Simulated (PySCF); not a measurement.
Run report: COS, NMR shielding calculation

System: COS (carbonyl sulfide).
Method: GIAO PBE0/pcSseg-1 NMR shielding, non-relativistic, gas phase (PySCF 2.14.0).

The geometry comes from this level: GFN2-xTB. Figures and captions count atoms from 1; the log counts them from 0 in places.

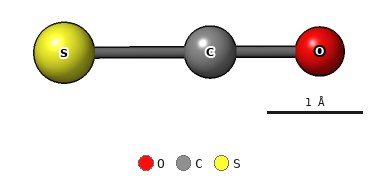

The structure (ball-and-stick view, seen on its broad side).

**Input**
```
{"job": {"kind": "nmr", "xc": "PBE0", "basis": "pcSseg-1"}, "charge": 0, "multiplicity": 1}
O     -1.252113     0.328076    -0.006538
C     -0.121722     0.095601    -0.004425
S      1.385316    -0.214322    -0.001590
```

The first line tells a small driver script what to run in PySCF; the rest is the geometry in Å.

Machine: 1 CPU thread, shared host.

Command:
```bash
OMP_NUM_THREADS=1 python <driver script> task.json out
```

**What the program printed**
```
coarse grid: 3800 points
cycle   1  E = -511.1468426826  dE =  5.638e-01  |g| = 6.081e-01  |ddm| = 1.922e+00
cycle   2  E = -510.8341400612  dE =  3.127e-01  |g| = 1.435e+00  |ddm| = 1.002e+00
cycle   3  E = -511.2088117234  dE = -3.747e-01  |g| = 1.665e-01  |ddm| = 7.813e-01
cycle   4  E = -511.2155633411  dE = -6.752e-03  |g| = 7.255e-02  |ddm| = 2.153e-01
cycle   5  E = -511.2169409120  dE = -1.378e-03  |g| = 8.952e-03  |ddm| = 6.481e-02
cycle   6  E = -511.2169587985  dE = -1.789e-05  |g| = 2.295e-03  |ddm| = 8.898e-03
cycle   7  E = -511.2169600974  dE = -1.299e-06  |g| = 1.129e-04  |ddm| = 2.038e-03
final grid: 34168 points
cycle   8  E = -511.2477188880  dE =  2.485e-06  |g| = 9.878e-03  |ddm| = 1.322e-02
cycle   9  E = -511.2476742727  dE =  4.462e-05  |g| = 1.860e-02  |ddm| = 1.395e-02
cycle  10  E = -511.2477351437  dE = -6.087e-05  |g| = 1.978e-03  |ddm| = 9.298e-03
cycle  11  E = -511.2477360133  dE = -8.696e-07  |g| = 5.715e-04  |ddm| = 2.042e-03
cycle  12  E = -511.2477361050  dE = -9.171e-08  |g| = 2.892e-05  |ddm| = 5.434e-04
cycle  13  E = -511.2477361053  dE = -2.532e-10  |g| = 5.706e-06  |ddm| = 3.556e-05
```

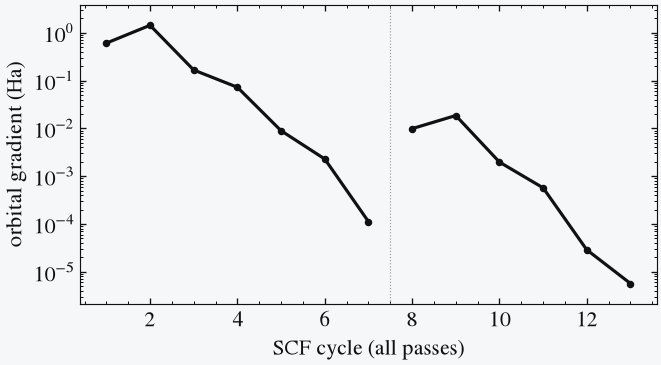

Convergence of the self-consistent field: orbital gradient against the SCF cycle. The dotted line marks the change from a coarse to the final integration grid. The first 7 cycles use a coarse grid, the final grid takes over at cycle 8, and the field converges after 13 cycles in all.

```
converged SCF energy = -511.2477361053

GIAO shielding tensors (ppm)
atom      isotropic    diamagn.    paramagn.     s11        s22        s33       span
  0 O       77.752     399.867    -322.115    -91.025    -91.024    415.304    506.329
  1 C       25.511     262.682    -237.170   -106.387   -106.386    289.307    395.693
  2 S      785.828    1056.493    -270.665    647.826    647.828   1061.828    414.002
```

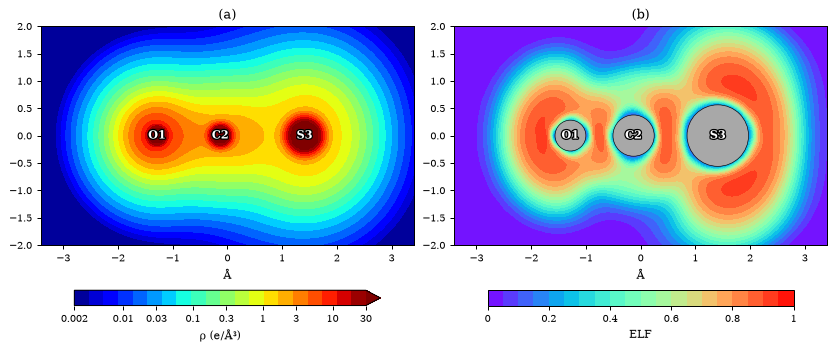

(a) total electron density; (b) electron localisation function on a plane that holds the molecular axis. Grey discs, where drawn, cover atomic cores. Atoms in the plane: O, C and S. C–O (1.15 Å): ρ at the midpoint is about 3.7 e/Å³; the ELF peaks at about 0.90 between the atoms (a double or triple bond).

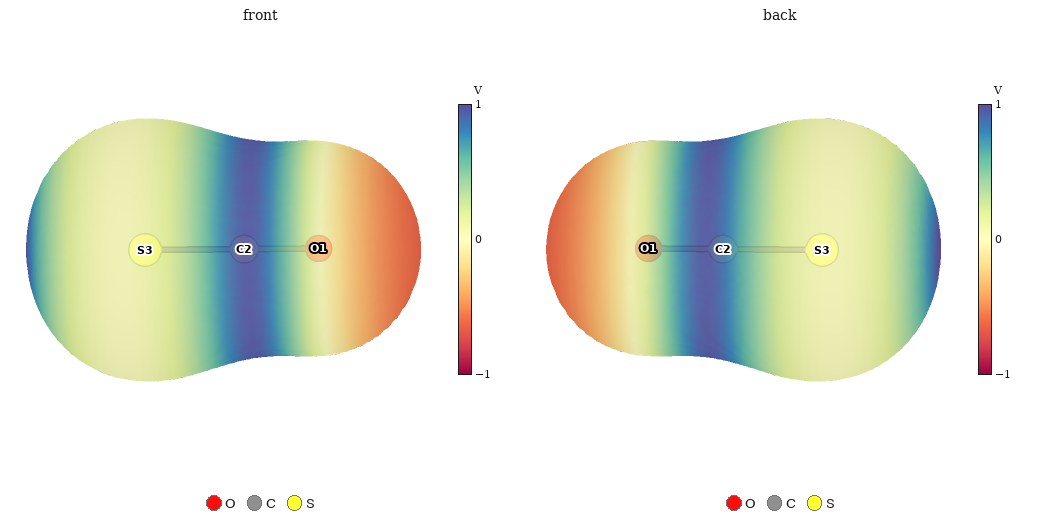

The electrostatic potential painted on the density surface at 0.002 e/bohr³, seen face on and from behind; the colour scale runs from red (negative) to blue (positive).

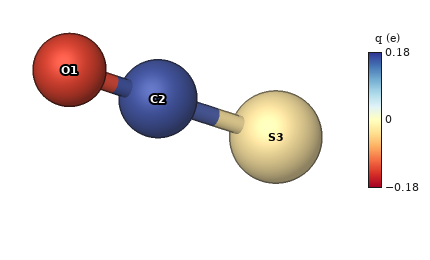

Hirshfeld charges, as the colour of each atom (ball-and-stick view, seen at an oblique angle; atoms are numbered from 1 in the order of the input). By element: O −0.13, C +0.17 and S −0.03 e.

**Key numbers**

```json
{"quantity": "outcome", "value": "converged"}
{"quantity": "total energy", "value": "−511.247736 hartree"}
{"quantity": "HOMO", "value": "−8.79 eV"}
{"quantity": "LUMO", "value": "−0.72 eV"}
{"quantity": "dipole moment", "value": "0.69 D"}
{"quantity": "isotropic shielding, O", "value": "77.8 ppm"}
{"quantity": "isotropic shielding, C", "value": "25.5 ppm"}
{"quantity": "isotropic shielding, S", "value": "785.8 ppm"}
{"quantity": "wall time", "value": "3 s"}
{"quantity": "peak memory", "value": "0.26 GiB"}
```

Hardware: one thread of Arm Neoverse V1. The machine was shared with other jobs.
